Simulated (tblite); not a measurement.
# GeH₄O₃: energy and gradient calculation

System: GeH₄O₃, SMILES [OH][GeH]([OH])[OH].
Method: GFN2-xTB, U-SCC (tblite 0.8.0).

The geometry comes from this level: PBE0-D4/def2-TZVP.

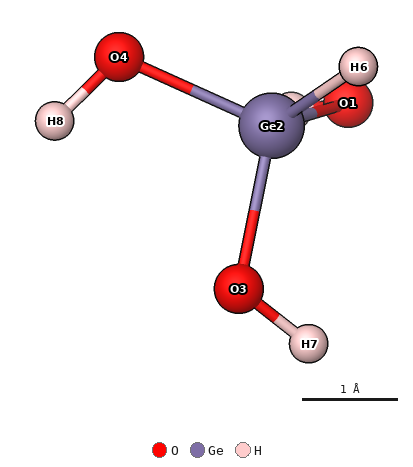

Figure 1. The structure (ball-and-stick view, seen at a tilt; atoms are numbered from 1 in the order of the input). Sticks mark near contacts. Bond lengths as drawn: Ge–H 1.53 Å, Ge–O 1.76 to 1.77 Å and H–O 0.96 Å.

Summary:

```json
{"quantity": "outcome", "value": "converged"}
{"quantity": "total energy", "value": "−16.237627 hartree"}
{"quantity": "largest force", "value": "0.585 eV/Å"}
{"quantity": "dipole moment", "value": "1.89 D"}
{"quantity": "hardware", "value": "1 thread of Intel Xeon @ 2.50GHz (Skylake/Cascade Lake), 189 GiB of memory available, shared host"}
{"quantity": "wall time", "value": "1.6 s"}
{"quantity": "peak memory", "value": "0.085 GiB"}
```

Input file (xtb_job.py):
```python
"""GFN2-xTB energy and gradient with ASE"""
import json
import numpy as np
from ase.io import read
from tblite.ase import TBLite
from ase.units import kcal, mol as mol_
from ase.units import Debye

mol = read("geom.xyz")
start = mol.get_positions()

mol.calc = TBLite(method="GFN2-xTB", accuracy=0.1, spin_polarization=1.0, verbosity=0)
print(f"Energy: {mol.get_potential_energy() / (kcal / mol_):.6f} kcal/mol")
print(f"Dipole: {np.linalg.norm(mol.get_dipole_moment()) / Debye:.4f} D")
for a, q in zip(mol, mol.get_charges()):
    print(f"{a.symbol}{a.index + 1} {q:+.4f}")
print("Forces (eV/angstrom):")
for a, F in zip(mol, mol.get_forces()):
    print(f"{a.symbol:<2} {F[0]:11.6f} {F[1]:11.6f} {F[2]:11.6f}")
json.dump(dict(energy=mol.get_potential_energy(), forces=mol.get_forces().tolist(), dipole=mol.get_dipole_moment().tolist(), charges=mol.get_charges().tolist(),
               symbols=mol.get_chemical_symbols(), start=start.tolist(), final=mol.positions.tolist()), open("results.json", "w"))
```

File geom.xyz:
```
8

O     -0.509900     1.381900    -0.857300
Ge    -0.081800     0.219700     0.399600
O      1.454700    -0.577700     0.022700
O     -1.224400    -1.120100     0.418300
H     -0.822900     0.956900    -1.660100
H     -0.071800     1.000900     1.710800
H      2.134400     0.027000    -0.283400
H     -0.786000    -1.945600     0.193700
```

Launch command:
```bash
python xtb_job.py
```

Output:
```
Energy: -10189.264695 kcal/mol
Dipole: 1.8900 D
O1 -0.4669
Ge2 +0.3880
O3 -0.4703
O4 -0.4587
H5 +0.3228
H6 +0.0401
H7 +0.3155
H8 +0.3295
Forces (eV/angstrom):
O     0.129465   -0.546333    0.163010
Ge   -0.208676   -0.013452    0.252657
O    -0.156625    0.447036   -0.101528
O     0.469577    0.283459   -0.172467
H     0.000432    0.183812    0.113713
H    -0.006538   -0.286701   -0.491343
H    -0.096713   -0.192438    0.093380
H    -0.130921    0.124616    0.142577
```
